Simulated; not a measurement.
# Calculations on CH₆FPSeSi

Part 1: Relaxation

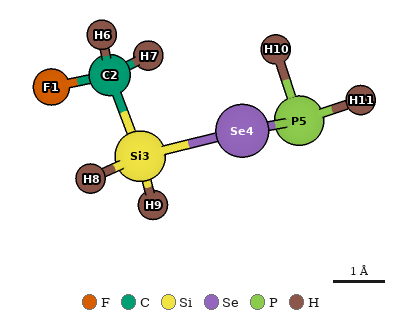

This is the input geometry for a relaxation of CH$_{6}$FPSeSi. Style: ball-and-stick. Shown at a tilt.

The run was meant to prepare an end point of a later path (inversion) calculation, from a guessed geometry; whether the relaxed structure still is that end point isn't judged here.

Theory: RKS PBE0-D4/def2-SVP.

Input file:
```yaml
crystal:
  periodic: [false, false, false]
  atoms:
    - { symbol: F, position_ang: [-1.4719, 2.2801, 0.1367] }
    - { symbol: C, position_ang: [-0.5539, 1.3875, 0.4295] }
    - { symbol: Si, position_ang: [-1.2344, -0.3202, 0.0553] }
    - { symbol: Se, position_ang: [0.4186, -1.8761, 0.6725] }
    - { symbol: P, position_ang: [1.6941, -1.3035, -1.0933] }
    - { symbol: H, position_ang: [-0.2893, 1.4823, 1.5045] }
    - { symbol: H, position_ang: [0.3795, 1.585, -0.1801] }
    - { symbol: H, position_ang: [-2.3951, -0.522, 0.8348] }
    - { symbol: H, position_ang: [-1.4956, -0.4288, -1.3233] }
    - { symbol: H, position_ang: [2.2596, -0.1498, -0.3601] }
    - { symbol: H, position_ang: [2.7538, -2.1916, -0.656] }
basis:
  gaussian: { orbitals: def2-SVP }
hamiltonian:
  xc: pbe0
  dispersion: d4
relax:
  f_tol: 0.015
  max_steps: 40
output:
  orbitals: {}
```

Run as
```bash
dft run input.yaml --threads 2 --pin off --max-ram 3072MiB --backend cpu --events-out ev --progress --plain --runs-dir out
```

Where does the relaxation end?

The largest move after the best rigid fit is that of H10, 1.16 Å. By element the largest moves are H 1.16 Å, P 0.48 Å, F 0.29 Å, Se 0.23 Å, C 0.18 Å, Si 0.06 Å. Among the contacts that change: Si3–H8 1.413 → 1.491 Å, F1–C2 1.313 → 1.380 Å, Si3–Se4 2.352 → 2.290 Å, P5–H10 1.479 → 1.428 Å. Among the angles between lasting bonds that change: Se4–P5–H11 91.2° → 96.9°, Se4–P5–H10 91.5° → 96.2°, Se4–Si3–H8 109.8° → 105.7°. Among other motions, groups turn about Se4–P5 by about 55°. After 13 accepted moves (15 points after the start) the energy has fallen by 43.8 kJ/mol. The largest force component goes from 2.5 to 0.0041 eV/Å. The line search rejected the trial steps at points 7, 10 of the run, counted from 0. The forces were under the threshold at step 12 (counted from 0), but the run went on from there.

Step by step:

| step | E − E(0), kJ/mol | largest force component, eV/Å | note |
| --- | --- | --- | --- |
| 0 | 0.00 | 2.4807 |  |
| 1 | -29.51 | 1.0271 |  |
| 2 | -35.77 | 0.3208 |  |
| 3 | -38.33 | 0.1670 |  |
| 4 | -39.93 | 0.1992 |  |
| 5 | -41.61 | 0.1330 |  |
| 6 | -42.68 | 0.0622 |  |
| 7 | -42.32 | 0.4661 | rejected |
| 8 | -43.17 | 0.0449 |  |
| 9 | -43.39 | 0.1156 |  |
| 10 | -42.87 | 0.3829 | rejected |
| 11 | -43.65 | 0.0214 |  |
| 12 | -43.74 | 0.0093 |  |
| 13 | -43.77 | 0.0551 |  |
| 14 | -43.78 | 0.0244 |  |
| 15 | -43.78 | 0.0041 |  |

Final geometry:

```xyz
11

F    -1.7105    2.3354   -0.0207
C    -0.6955    1.4987    0.3964
Si   -1.1990   -0.3088    0.1011
Se    0.4939   -1.6917    0.7825
P     1.9406   -0.9742   -0.8369
H    -0.4921    1.6692    1.4685
H     0.2287    1.7380   -0.1596
H    -2.3760   -0.6650    0.9449
H    -1.5163   -0.5147   -1.3415
H     3.0859   -0.8782    0.0103
H     2.3057   -2.2657   -1.3245
```

After the run, drawn alike:

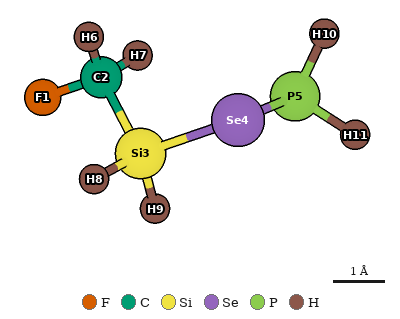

Part 2: Relaxation

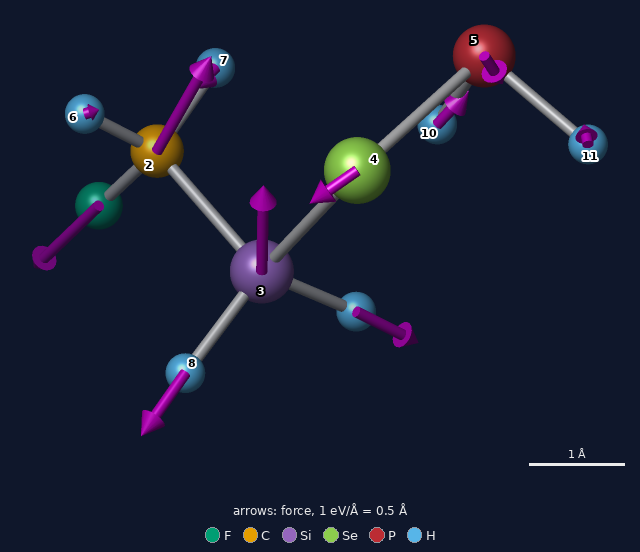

Starting geometry of CH$_{6}$FPSeSi with the computed forces as purple arrows. Style: ball-and-stick. Shown at a tilt.

The run was meant to prepare an end point of a later path (inversion) calculation, from a guessed geometry; whether the relaxed structure still is that end point isn't judged here.

Theory: RKS PBE0-D4/def2-SVP. Set-up: no spin polarisation; force threshold 0.015 eV/Å; at most 40 steps.

### Is this structure relaxed? If not, where do the atoms go?

It isn't relaxed: the largest force vector, on the F atom, is 3.09 eV/Å. The final displacements have little in common with the starting forces (cosine between the two patterns 0.18). Over 19 geometry steps the energy falls by 0.541 eV. The largest force component goes from 2.5 to 0.0064 eV/Å. The largest move after the best rigid fit is that of an H atom, 1.26 Å. Largest moves by element: H 1.26 Å, P 0.41 Å, F 0.23 Å, Si 0.13 Å, C 0.12 Å, Se 0.10 Å. Among the contacts that change: H–Si 1.413 → 1.492 Å, C–F 1.313 → 1.380 Å, Se–Si 2.352 → 2.287 Å, H–P 1.479 → 1.430 Å. Among the angles between lasting bonds that change: Si–Se–P 91.4° → 99.0°, Se–P–H 91.5° → 99.0°, Se–P–H 91.2° → 98.1°. Among other motions, groups turn about P–Se by about 55°.

Part 3: Path

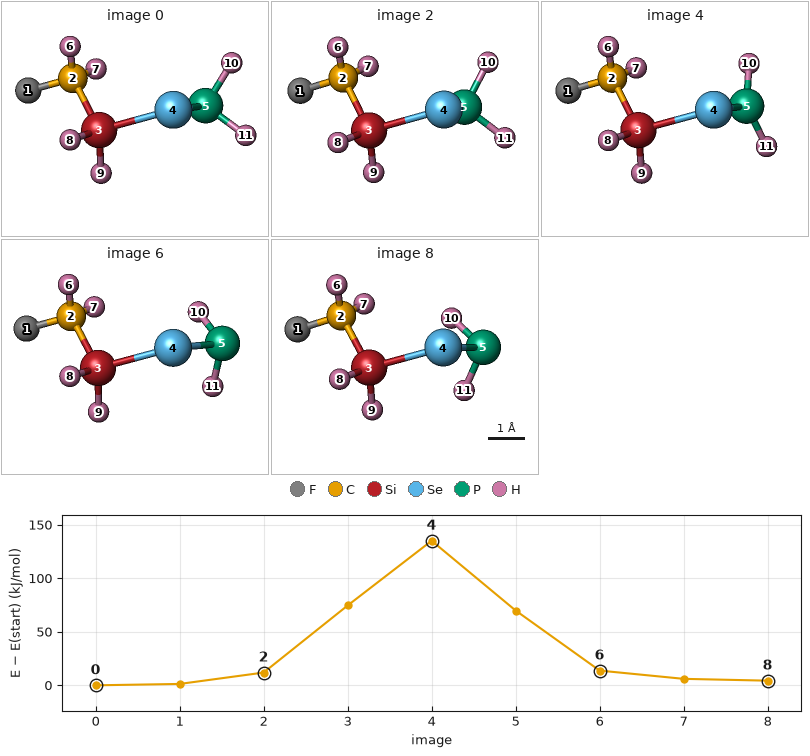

NEB run on CH₆FPSeSi. Images are numbered from 0 (start) to 8 (end). The picture is a ball-and-stick view, seen at a tilt.

Method: RKS PBE0-D4/def2-SVP. Settings: 7 movable images; climbing image; force threshold 0.05 eV/Å; iteration limit 48; starting path by image-dependent pair potential.

### Describe the mechanism and the energy profile.

The motion is an umbrella inversion at P5. No bond forms or breaks between the ends. Among the angles between lasting bonds that change up to the highest image: Se4–P5–H10 96.2° → 121.6°, Se4–P5–H11 96.9° → 121.0°. Forward barrier 135.1 kJ/mol, backward barrier 130.8 kJ/mol, with image 4 at the top; the reaction energy is +4.3 kJ/mol. The band converged in 5 iterations. The largest component of the band force went from 1.3 to 0.026 eV/Å. The climbing image converged on the top of the path. Its vibrational analysis gives one imaginary mode (912i cm⁻¹), as a transition state must have.

Wall-clock times: PBE0-D4/def2-SVP relaxation (2 runs, 11 atoms), 83 s to 1.7 min each; PBE0-D4/def2-SVP path search (11 atoms), 3.1 min; PBE0-D4/def2-SVP vibrational analysis, 3.3 min. They ran on 2 threads of Arm Neoverse V1. This isn't a like-for-like benchmark. The hosts were shared, and the program was a development build.
